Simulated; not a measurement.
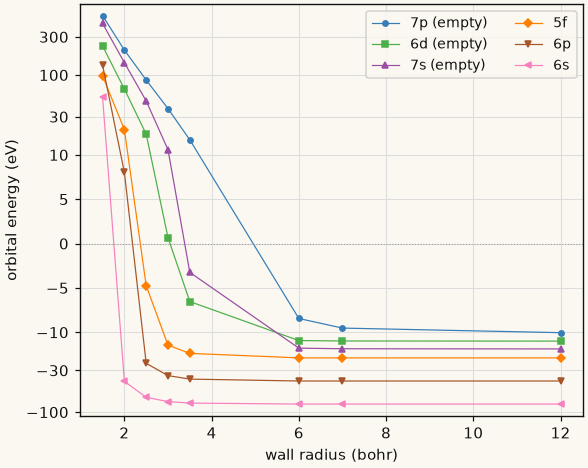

System: No²⁺ (Z = 102, 100 electrons), configuration [Rn] 5f14. It is put inside a hard spherical wall of varying radius. All numbers are computed, not measured: scalar-relativistic Kohn-Sham, PBE, spin-unpolarised, spherical densities, point nucleus (the in-house radial solver). The plot shows the outer orbital energies, on a scale that is linear within ±10 eV and logarithmic beyond.

### How do the levels move, and do any cross?

The levels rise as the wall closes in: 5f goes from −20.9 eV at 12 bohr to 97.5 eV at 1.5 bohr and passes zero between 2.5 and 2 bohr. On compression 6d drops below 7s between 6 and 3.5 bohr and 5f drops below 6p between 2 and 1.5 bohr; in each crossing pair the level of higher l rises less. The fastest to rise is 7p (by 563.6 eV), the slowest 5f (by 118.4 eV): the wall presses hardest on the most extended orbitals.

Time and hardware: 8 timed runs behind this took 0.17 to 0.2 s of wall time each (median 0.19 s), on one thread (processor not recorded).
